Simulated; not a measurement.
**Geometry relaxation, with input and output: Zr2N**

System: Zr2N (P4/mmm, 3 atoms in the cell).
Method: DFT, PBE, paw_fr, spin-orbit coupling.

The structure was made by a generator, so it may or may not be a known phase. The run did not end well.

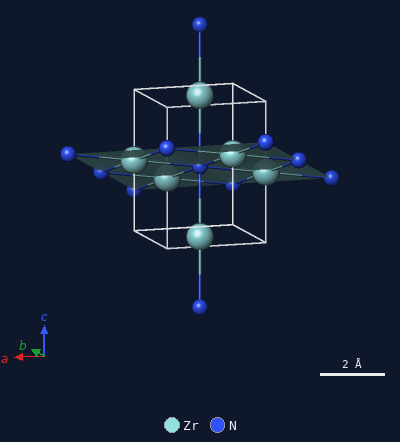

*The starting structure (polyhedral view of the cell of the calculation, seen at an oblique angle; polyhedra are completed across the faces of the cell).*

### The input
```yaml
crystal:
  lattice:
    - [3.2673017, 0.0, 0.0]
    - [0.0, 3.2673017, 0.0]
    - [0.0, 0.0, 4.5042576]
  atoms:
    - { symbol: Zr, position: [0.5, 0.5, 0.0] }
    - { symbol: Zr, position: [0.0, 0.0, 0.5] }
    - { symbol: "N", position: [0.5, 0.5, 0.5] }
basis:
  ecutwfc: 420
kpoints:
  mp_grid: { grid: [14, 14, 10] }
hamiltonian:
  xc: pbe
  pseudopotentials: { kind: paw_fr }
scf:
  occupations: { method: gaussian, width: 0.1 }
output:
  forces: true
  eigenvalues: true
  stress: true
relax:
  adjacent_minimum: "off"
  f_tol: 0.01
  max_steps: 80
  cell: { stress_tol: 0.05 }
magnetization:
  noncollinear: true
  spin_orbit: true
```

Machine: 1 thread of Arm Neoverse V2, 24 GiB of memory available, shared host.

Launched with:
```bash
dft run input.yaml --threads 1 --pin off --max-ram 3072MiB --backend cpu --events-out ev --progress --plain --runs-dir out
```

### Log
```
Engine: dft, aarch64-unknown-linux-gnu
Pseudopotentials: kind: paw_fr
Pseudopotential: Zr, paw_fr, valence charge 12, recommended cutoff 420 eV (normal), Zr.paw#standard-fr
Pseudopotential: N, paw_fr, valence charge 5, recommended cutoff 420 eV (normal), N.paw#standard-fr
Functional definition: PBE
  parameter kappa = 0.804
  parameter beta = 0.06672455060314922
  exchange = pbe_x(kappa = kappa, mu = beta*pi^2/3)
  correlation = pbe_c(beta = beta)
non-collinear run that drives no moment, with spin-orbit: no starting moment large enough to seed its density (crystal.atoms[].spin), no starting occupations that ask for one, no magnetisation constraint and no magnetic field, so the semilocal B_xc is pinned to zero
Crystal: 3 atoms, lattice volume = 48.084 Å³
Basis set: ecut = 420 eV, 967 PW (Γ), exchange–correlation on 48×48×64 points (8 copies of the dense FFT grid, shifted against one another)
Bands: 38, of which v1, the nominal top of the filled ones, is band 29 counted from 1 (28 counted from 0)
Symmetry: 16 space group operations + 16 with time reversal
Magnetic group: BNS 123.340 (UNI 1000), of the structure as read, at distance tolerance 3.6e-5 Å
k-points: 216 of 1960
Projection manifold: j_resolved (fully-relativistic pseudo-atomic orbitals)
Non-local potential: Zr, projectors of the file, l = 0: 3, l = 1: 4, l = 2: 4, l = 3: 4
Non-local potential: N, projectors of the file, l = 0: 2, l = 1: 4, l = 2: 2
PAW form: soft (Blöchl's): semilocal exchange-correlation on the pseudo side does not see the compensation charge
PAW one-centre angular grid: Zr, 590 points (default); XC on 64 Gauss nodes
PAW one-centre angular grid: N, 110 points (default); XC on 64 Gauss nodes
Initial density: superposition of atomic densities (chi_scale 0.1, normalization cell, long waves kept (reshape's long-wave potential 0.02 eV rms))
Initial wavefunctions: pseudopotential atomic-orbital guess
Functional: x = pbe(κ = 0.804, μ = 0.2195149727645171), c = pbe(β = 0.06672455060314922)
SCF iter   1: F=—  HF=-8757.138024 eV  |F-HF|=—  |Δ(HF+E_count)|=         —  Δρ=3.76e-2  dr2=1.44e0  dr2_m=0.00e0 (ungated)  ethr=3.10e-3  |M|=0.00e0 ∫|m|=0.00e0 μB  |m|>n=0.0e0 m-floor=0.0e0 τ_xc=0.0e0  β_m=0.30  ⟨swp⟩=5.0  Hψ=18198  notcnv=0
preconditioner: auto → Kerker (q_TF=auto, 2.508 Å⁻¹)  [metal: Δε(μ)=0.008 eV  Ē_g=7.015 eV  σ=0.100 eV  W_gap=0.05  n_scr=14 (ndim 8)  ℏωp=19.3 eV  f_vac=0.000  D(μ)=1.45/eV (n_scr^D=6)]
spin=Noncollinear: Kerker preconditioning applied to the charge; magnetization (m_x, m_y, m_z) channels mix plain (no charge-response kernel on spin).
SCF iter   2: F=—  HF=-8757.008142 eV  |F-HF|=—  |Δ(HF+E_count)|=   1.30e-1  Δρ=2.66e-2  dr2=6.91e-1  dr2_m=0.00e0 (ungated)  ethr=3.10e-3  |M|=0.00e0 ∫|m|=0.00e0 μB  |m|>n=0.0e0 m-floor=0.0e0 τ_xc=0.0e0  β_m=0.64  ⟨swp⟩=1.1  Hψ=4993  notcnv=0  defer=146
SCF iter   3: F=—  HF=-8756.896907 eV  |F-HF|=—  |Δ(HF+E_count)|=   1.11e-1  Δρ=6.05e-3  dr2=2.71e-2  dr2_m=0.00e0 (ungated)  ethr=2.38e-3  |M|=0.00e0 ∫|m|=0.00e0 μB  |m|>n=0.0e0 m-floor=0.0e0 τ_xc=0.0e0  β_m=0.76  ⟨swp⟩=2.1  Hψ=5192  notcnv=0  defer=454
SCF iter   4: F=—  HF=-8756.891685 eV  |F-HF|=—  |Δ(HF+E_count)|=   5.22e-3  Δρ=3.49e-3  dr2=6.71e-3  dr2_m=0.00e0 (ungated)  ethr=9.35e-5  |M|=0.00e0 ∫|m|=0.00e0 μB  |m|>n=0.0e0 m-floor=0.0e0 τ_xc=0.0e0  β_m=0.70  ⟨swp⟩=2.1  Hψ=6000  notcnv=0  defer=714
SCF iter   5: F=—  HF=-8756.890020 eV  |F-HF|=—  |Δ(HF+E_count)|=   1.67e-3  Δρ=8.91e-4  dr2=7.93e-4  dr2_m=0.00e0 (ungated)  ethr=2.31e-5  |M|=0.00e0 ∫|m|=0.00e0 μB  |m|>n=0.0e0 m-floor=0.0e0 τ_xc=0.0e0  β_m=0.85  ⟨swp⟩=2.0  Hψ=4995  notcnv=0  defer=716
SCF iter   6: F=—  HF=-8756.889831 eV  |F-HF|=—  |Δ(HF+E_count)|=   1.89e-4  Δρ=3.24e-4  dr2=6.30e-5  dr2_m=0.00e0 (ungated)  ethr=2.73e-6  |M|=0.00e0 ∫|m|=0.00e0 μB  |m|>n=0.0e0 m-floor=0.0e0 τ_xc=0.0e0  β_m=0.92  ⟨swp⟩=2.0  Hψ=4426  notcnv=0  defer=716
SCF iter   7: F=—  HF=-8756.889825 eV  |F-HF|=—  |Δ(HF+E_count)|=   6.39e-6  Δρ=5.43e-5  dr2=1.27e-6  dr2_m=0.00e0 (ungated)  ethr=2.17e-7  |M|=0.00e0 ∫|m|=0.00e0 μB  |m|>n=0.0e0 m-floor=0.0e0 τ_xc=0.0e0  β_m=0.96  ⟨swp⟩=2.1  Hψ=4623  notcnv=0  defer=716
SCF iter   8: F=-8756.889825 eV  HF=-8756.889825 eV  |F-HF|=1.25e-8  |Δ(HF+E_count)|=   3.23e-8  Δρ=8.67e-6  dr2=4.19e-8  dr2_m=0.00e0 (ungated)  ethr=3.45e-10  |M|=0.00e0 ∫|m|=0.00e0 μB  |m|>n=0.0e0 m-floor=0.0e0 τ_xc=0.0e0  ⟨swp⟩=8.9  Hψ=19460  notcnv=0
SCF 1 converged in 8 iterations: F = -8756.889825 eV  dr2 = 4.19e-8
  greatest PAW one-centre occupation: 0.996 electrons in one spin orbital (limit 2), on the Zr atom at site 0 (counted from 0), in its partial waves of l = 0
relax step   1: F+E_penalty+E_count = -8756.88982472 eV  Δ(F+E_penalty+E_count) = +0.000e0 eV  max|allowed force component| = 6.153e-29 eV/Å  Δτ_max = 0.0000 Å  P = -0.014 GPa  Ω = 48.084 Å³  (8 SCF iters, dr2 threshold 1.00e-7 eV, accepted)
Projection manifold: j_resolved (fully-relativistic pseudo-atomic orbitals)
Initial density: handed on by an earlier stage of this run
Initial wavefunctions: pseudopotential atomic-orbital guess (no wavefunctions were taken with the density)
iter 1 solved again at ethr=1.90e-7 eV; its pass at ethr=3.10e-3 eV (dr2=5.51e-5 eV) is discarded
SCF iter   1: F=—  HF=-8756.889825 eV  |F-HF|=—  |Δ(HF+E_count)|=         —  Δρ=8.75e-6  dr2=4.26e-8  dr2_m=0.00e0 (ungated)  ethr=1.90e-7  |M|=0.00e0 ∫|m|=0.00e0 μB  |m|>n=0.0e0 m-floor=0.0e0 τ_xc=0.0e0  β_m=0.30  ⟨swp⟩=2.9  Hψ=27597  notcnv=0
preconditioner: auto → Kerker (q_TF=auto, 2.508 Å⁻¹)  [metal: Δε(μ)=0.017 eV  Ē_g=7.072 eV  σ=0.100 eV  W_gap=0.09  n_scr=14 (ndim 8)  ℏωp=19.3 eV  f_vac=0.000  D(μ)=1.75/eV (n_scr^D=14)]
spin=Noncollinear: Kerker preconditioning applied to the charge; magnetization (m_x, m_y, m_z) channels mix plain (no charge-response kernel on spin).
SCF iter   2: F=—  HF=-8756.889825 eV  |F-HF|=—  |Δ(HF+E_count)|=   2.57e-7  Δρ=6.63e-6  dr2=2.17e-8  dr2_m=0.00e0 (ungated)  ethr=1.47e-10  |M|=0.00e0 ∫|m|=0.00e0 μB  |m|>n=0.0e0 m-floor=0.0e0 τ_xc=0.0e0  β_m=0.65  ⟨swp⟩=2.1  Hψ=6876  notcnv=0
SCF iter   3: F=—  HF=-8756.889825 eV  |F-HF|=—  |Δ(HF+E_count)|=   1.88e-9  Δρ=2.35e-6  dr2=2.59e-9  dr2_m=0.00e0 (ungated)  ethr=7.50e-11  |M|=0.00e0 ∫|m|=0.00e0 μB  |m|>n=0.0e0 m-floor=0.0e0 τ_xc=0.0e0  β_m=0.66  ⟨swp⟩=1.5  Hψ=4241  notcnv=0
SCF iter   4: F=—  HF=-8756.889825 eV  |F-HF|=—  |Δ(HF+E_count)|=  2.26e-10  Δρ=7.78e-7  dr2=2.12e-10  dr2_m=0.00e0 (ungated)  ethr=8.94e-12  |M|=0.00e0 ∫|m|=0.00e0 μB  |m|>n=0.0e0 m-floor=0.0e0 τ_xc=0.0e0  β_m=0.83  ⟨swp⟩=2.3  Hψ=5123  notcnv=0
SCF iter   5: F=—  HF=-8756.889825 eV  |F-HF|=—  |Δ(HF+E_count)|=  5.64e-11  Δρ=3.14e-7  dr2=3.68e-11  dr2_m=0.00e0 (ungated)  ethr=1.00e-12  |M|=0.00e0 ∫|m|=0.00e0 μB  |m|>n=0.0e0 m-floor=0.0e0 τ_xc=0.0e0  β_m=0.84  ⟨swp⟩=2.9  Hψ=6873  notcnv=0
```

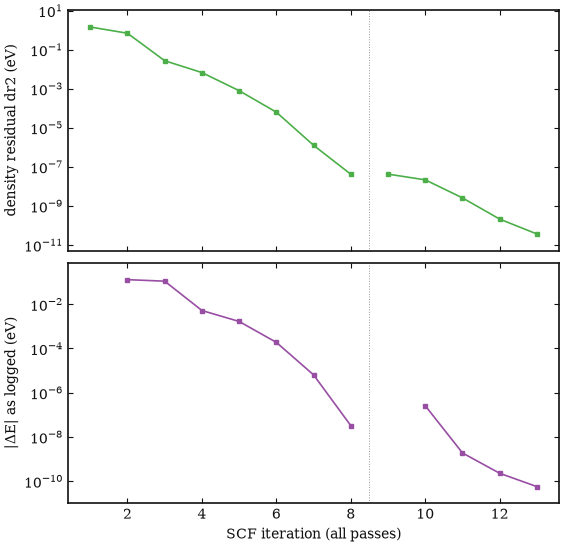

*Convergence of the self-consistent field: density residual dr2 and size of the energy change against the SCF iteration. Dotted lines part the SCF passes that the log prints in full.*

```
Step cancelled. What follows is not a result of the run: it is the report of the last solve that finished, which converged after 8 SCF iterations.
Magnetization: |M| = 0.0000 μB,  M = (+0.0000, +0.0000, +0.0000) μB
Absolute magnetization: 0.0000 μB (∫|m|)
  site 0: m = (+0.0000, +0.0000, +0.0000) μB, |m| = 0.0000 μB  (R = 0.93 Å)
  site 1: m = (+0.0000, +0.0000, +0.0000) μB, |m| = 0.0000 μB  (R = 0.95 Å)
  site 2: m = (+0.0000, +0.0000, +0.0000) μB, |m| = 0.0000 μB  (R = 0.93 Å)
Free energy (F): -8756.889825 eV
Harris-Foulkes:  -8756.889825 eV  (|F-HF|=1.25e-8)
Internal energy: -8756.881085 eV  (E = F + TS)
E sigma→0 (E₀):  -8756.885455 eV
Entropy (-TS):   -0.008740 eV (-2.913 meV/atom)
Fermi energy:    15.158803 eV
--- Per-component energies (eV) ---
  E_band       = -138.160152
  E_kinetic    = 799.384244
  E_local      = -1344.339081  (includes V_loc(G=0)·N_el)
  E_nonlocal   = 203.550737
  E_hartree    = 421.595543
  E_xc         = -385.341261
  E_vxc        = -460.896478  (∫ρ·V_xc dr)
  E_paw        = -6036.162981  (= ΣΔE_a)
  E_vpaw       = -179.049042  (= ΣTr[D̂ρ^β])
  E_aug_tail   = 0.000139  (compensation charges beyond the density's cutoff)
  E_ewald      = -2415.568425
  E_smearing   = -0.008740  (= −TS)
  E_closure    = -0.000000  (closes the sum)
  Σ components = -8756.889825   (vs F -8756.889825, Δ=0.00e0)
--- Forces (eV/Å), atoms counted from 1 ---
  atom   1  Zr     0.00000000    -0.00000000     0.00000000
  atom   2  Zr    -0.00000000     0.00000000     0.00000000
  atom   3  N      0.00000000    -0.00000000     0.00000000
  max |Σ_I F_I| component: 6.15e-29 eV/Å
--- Stress (GPa, compression-positive) ---
       -0.019845       0.000000       0.000000
        0.000000      -0.019845       0.000000
        0.000000       0.000000      -0.000980
  P = ⅓ Tr σ = -0.0136 GPa (-0.136 kbar)
--- Band table (eV; the first three rows and the last of 216) ---
  k-point 0: bands = ["-33.7028", "-33.7028", "-33.2844", "-33.2844", "-12.9772", "-12.9772", "-12.3767", "-12.3767", "-11.3372", "-11.3372", "-11.1196", "-11.1196", "-10.5782", "-10.5782", "-10.5161", "-10.5161", "-0.2062", "-0.2062", "10.8585", "10.8585", "12.2042", "12.2042", "12.6841", "12.6841", "12.7867", "12.7867", "12.8644", "12.8644", "15.7385", "15.7385", "15.7849", "15.7849", "16.0574", "16.0574", "17.6702", "17.6702", "18.0676", "18.0676"]
  k-point 1: bands = ["-33.7008", "-33.7008", "-33.2863", "-33.2863", "-12.9679", "-12.9679", "-12.3879", "-12.3879", "-11.3248", "-11.3248", "-11.1140", "-11.1140", "-10.6010", "-10.6010", "-10.5220", "-10.5220", "-0.1415", "-0.1415", "10.8960", "10.8960", "12.0009", "12.0009", "12.7273", "12.7273", "12.7373", "12.7373", "12.8058", "12.8058", "15.8634", "15.8634", "15.8848", "15.8848", "15.9571", "15.9571", "17.7018", "17.7018", "18.0056", "18.0056"]
  k-point 2: bands = ["-33.6957", "-33.6957", "-33.2916", "-33.2916", "-12.9415", "-12.9415", "-12.4193", "-12.4193", "-11.2883", "-11.2883", "-11.0991", "-11.0991", "-10.6640", "-10.6640", "-10.5380", "-10.5380", "0.0331", "0.0331", "10.8274", "10.8274", "11.7069", "11.7069", "12.5893", "12.5893", "12.6679", "12.6679", "12.8945", "12.8945", "15.5816", "15.5816", "16.1896", "16.1896", "16.2526", "16.2526", "17.6679", "17.6679", "17.7922", "17.7922"]
  k-point 215: bands = ["-33.5962", "-33.5962", "-33.2306", "-33.2306", "-13.0911", "-13.0911", "-12.6969", "-12.6969", "-11.5128", "-11.5128", "-11.1830", "-11.1830", "-10.9921", "-10.9921", "-10.9834", "-10.9834", "0.7732", "0.7732", "10.4040", "10.4040", "10.9864", "10.9864", "11.1372", "11.1372", "13.6470", "13.6470", "14.3886", "14.3886", "14.4515", "14.4515", "17.4452", "17.4452", "17.4995", "17.4995", "17.5428", "17.5428", "20.1459", "20.1459"]
End of that report.
Error: SIGTERM received: cancelled by the caller after 5 completed SCF iterations
```

### Outcome

- outcome: stopped at the time limit
- space group (tolerance 0.01 Å): P4/mmm (123)
- wall time: 100 s
- peak memory: 0.83 GiB

### What went wrong

Settings chosen away from the usual ones: hamiltonian.pseudopotentials set to {"kind": "paw_fr"}; magnetization set to {"noncollinear": true, "spin_orbit": true}. The run was cut off by its time limit, so the output is incomplete.
